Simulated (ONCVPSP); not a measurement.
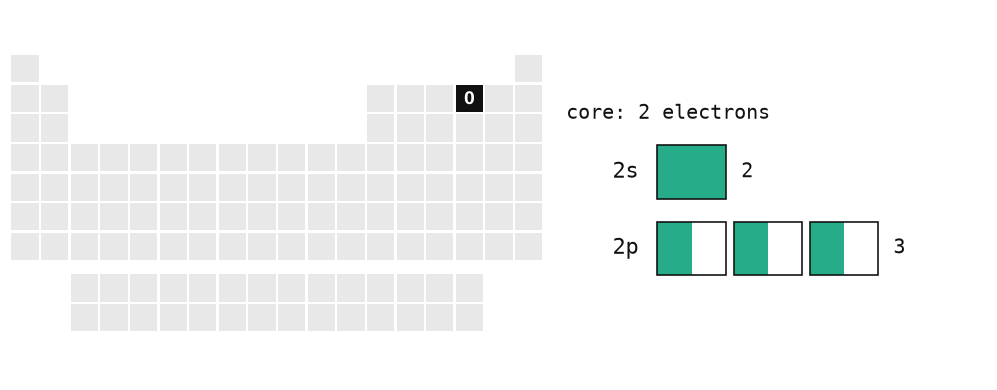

Fig. 1: Left, the place of oxygen in the periodic table; right, the valence shells of the reference configuration: a box for each of the 2l + 1 orbitals, shaded by the share of the shell that is filled, with the electron count at the right. The shells are those of the unaltered input.

Pseudopotential generation for O

- system: oxygen (O, Z = 8), core [He], reference valence 2s2 2p3 (an ion of charge +1), valence charge 6. (This line and the method describe the unaltered input from which the odd one was made.)
- method: ONCV potential, BLYP, scalar-relativistic, made with ONCVPSP 4.0.1

### The input
```
# ATOM AND REFERENCE CONFIGURATION
# atsym  z   nc   nv     iexc    psfile
  O 8.00    1    2  -106131      upf
#
#   n    l    f
    1    0    2.00
    2    0    2.00
    2    1    3.00
#
# PSEUDOPOTENTIAL AND OPTIMIZATION
# lmax
    2
#
#   l,   rc,      ep,       ncon, nbas, qcut
    0    0.85    0.00    1    8    8.00
    1    1.80    0.00    5    9    7.80
    2    1.65    0.05    4    7    5.00
#
# LOCAL POTENTIAL
# lloc, lpopt,  rc(5),   dvloc0
    0    5    0.85    0.00
#
# VANDERBILT-KLEINMAN-BYLANDER PROJECTORs
# l, nproj, debl
    0    0    3.30
    1    2    0.50
    2    2    2.40
#
# MODEL CORE CHARGE
# icmod, fcfact, rcfact
    2    0.20    0.65
#
# LOG DERIVATIVE ANALYSIS
# epsh1, epsh2, depsh
   -3.00    5.00    0.02
#
# OUTPUT GRID
# rlmax, drl
    6.00    0.01
#
# TEST CONFIGURATIONS
# ncnf
    4
# nvcnf
#   n    l    f
    2
    2    0    2.00
    2    1    4.00
#
    2
    2    0    2.00
    2    1    2.00
#
    2
    2    0    2.00
    2    1    1.00
#
    2
    2    0    2.00
    2    1    0.00
#
```

Run as:
```bash
oncvpsp.x < O.dat > O.out
```

### Output (extracts)
```
ONCVPSP  (Optimized Norm-Conservinng Vanderbilt PSeudopotential)
scalar-relativistic version 4.0.1

ONCVPSP  (Optimized Norm-Conservinng Vanderbilt PSeudopotential)
scalar-relativistic version 4.0.1 03/01/2019

While it is not required under the terms of the GNU GPL, it is
suggested that you cite D. R. Hamann, Phys. Rev. B 88, 085117 (2013)
in any publication utilizing these pseudopotentials.

test_data: must have 3 <= ncon <= 5, l=   0
test_data: must have ncon+2 <= nbas <= ncon+5, l=   0
ERROR: test_data found   2 ERROR; stopping
```

### What the run reported

- outcome: refused by the program
- hardware: 1 CPU thread, shared host

### Diagnosis

This input holds a deliberate fault: ncon of l = 0 set to 1. The generator stopped with the message “test_data: must have 3 <= ncon <= 5, l= 0”.

Cost: the ONCVPSP run behind this lasted 0.01 s of wall time on one thread (processor not recorded).
